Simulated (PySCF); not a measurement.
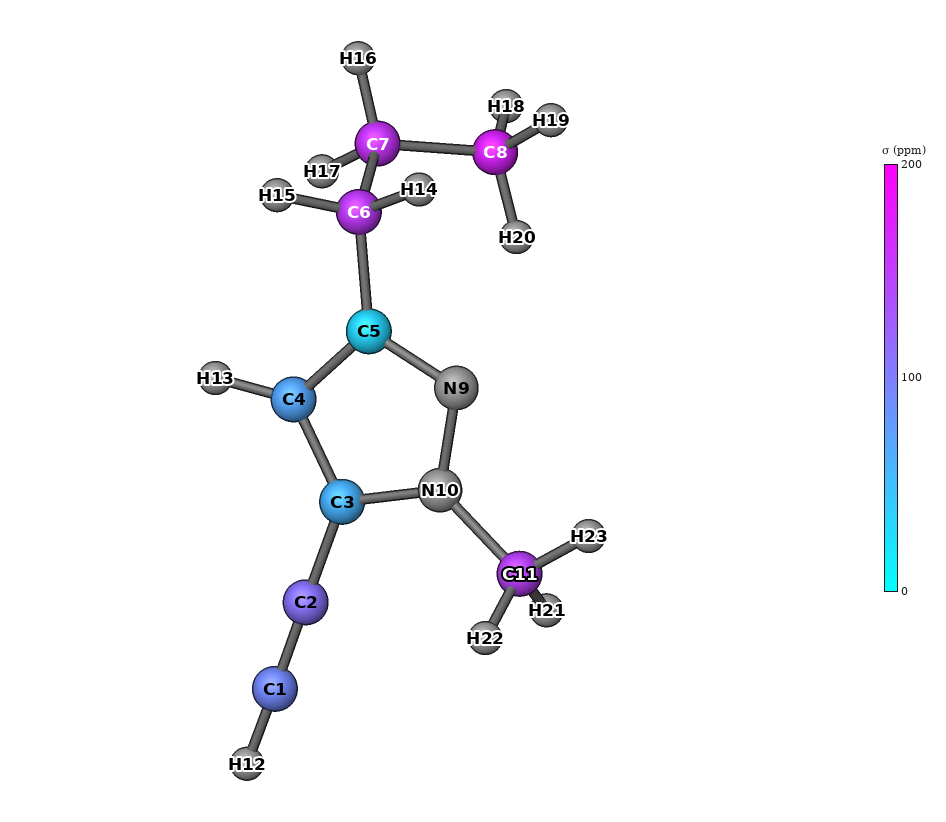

Atoms are coloured by their isotropic NMR shieldings (C only, the others grey). Computed geometry: GFN2-xTB optimisation. No frequency run is at hand to confirm it as a minimum. Method: GIAO PBE0/pcSseg-1 NMR shielding, non-relativistic, gas phase (PySCF 2.14.0).

List the isotropic NMR shieldings of the C atoms.

| atom | σ (ppm) |
| --- | --- |
| C1 | 90.9 |
| C2 | 108.6 |
| C3 | 58.0 |
| C4 | 68.3 |
| C5 | 31.2 |
| C6 | 153.6 |
| C7 | 158.2 |
| C8 | 172.5 |
| C11 | 148.1 |

Timing: the PBE0/pcSseg-1 NMR shielding run behind this (23 atoms in its input) needed 54 s on one thread (processor not recorded).
